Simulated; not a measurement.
# Single-point calculation, with input and output: CHBrCl

CHBrCl, multiplicity 2, computed with r2SCAN0/cc-pVDZ, UKS.

A bond length was changed on purpose from its optimised value.

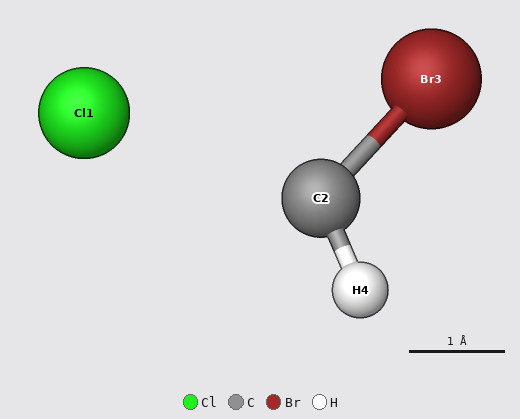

*The input geometry (ball-and-stick view, seen at a tilt; atoms are numbered from 1 in the order of the input). Sticks are drawn by distance; a stretched bond gets none, so the picture shows separate pieces.*

The input:
```yaml
crystal:
  periodic: [false, false, false]
  atoms:
    - {symbol: Cl, position_ang: [-2.682068, 0.211240, -1.252124]}
    - {symbol: C, position_ang: [0.039000, 0.183700, 0.093200]}
    - {symbol: Br, position_ang: [0.753200, -1.408900, 0.710400]}
    - {symbol: H, position_ang: [0.735900, 0.965900, -0.169800]}
basis:
  gaussian: {orbitals: cc-pVDZ}
magnetization: {spin_polarized: true, initial_magnetization: 1}
hamiltonian: {xc: {name: r2SCAN0}}
accuracy: high
output: {orbitals: {seedname: orbitals}}
```

Run on 1 thread of Arm Neoverse V1, 24 GiB of memory available, shared host.

Launch command:
```bash
dft run input.yaml --threads 1 --pin off --max-ram 2610MiB --events-out events.jsonl --progress --plain --runs-dir runs
```

Output:
```
Functional definition: r2SCAN0
  name "r2SCAN0"
  parameter a = 0.25
  parameter k0 = 0.174
  parameter k1 = 0.065
  parameter a1 = 4.9479
  exchange = (1 - a)*r2scan_x(k0 = k0, k1 = k1, a1 = a1) + a*exact_x
  correlation = r2scan_c
1292 factors; integrals over basis functions are off by at most 4.6e-9 eV
mean field evaluation 1: about -83609.4491 eV, gradient 2.1e1 eV
mean field evaluation 2: about -83472.2522 eV, gradient 9.4e1 eV
mean field evaluation 4: about -83613.3431 eV, gradient 9.7e0 eV
mean field evaluation 8: about -83614.4208 eV, gradient 1.4e0 eV
mean field evaluation 16: about -83614.5488 eV, gradient 5.9e-2 eV
mean field evaluation 32: about -83614.5495 eV, gradient 2.1e-4 eV
mean field evaluation 64: about -83614.5408 eV, gradient 9.1e-1 eV
mean field evaluation 96: about -83614.3052 eV, gradient 6.9e-5 eV
mean field -83614.54951159 eV, -3072.7780185737 hartree, gradient 8.7e-8 eV, S^2 1.233213; 8 other end points of the search recorded, 0 dependent functions left out
reference -83614.54951250 eV, -3072.7780186070 hartree; 30, 29 occupied and 34, 35 virtual orbitals, 1292 factors
Total energy: -83614.54951250 eV, -3072.7780186070 hartree
```

Summary:

| quantity | value |
| --- | --- |
| outcome | converged |
| total energy | −3072.778019 hartree |
| basis functions | 64 |
| ⟨S²⟩ | 1.233 |
| SCF solution under orbital rotations | stable |
| HOMO (either spin) | −8.07 eV |
| LUMO (either spin) | −4.78 eV |
| wall time | 88 s |
| peak memory | 0.39 GiB |

Notes:

⟨S²⟩ is 1.23 against 0.75 for a pure state: the solution is spin-contaminated.
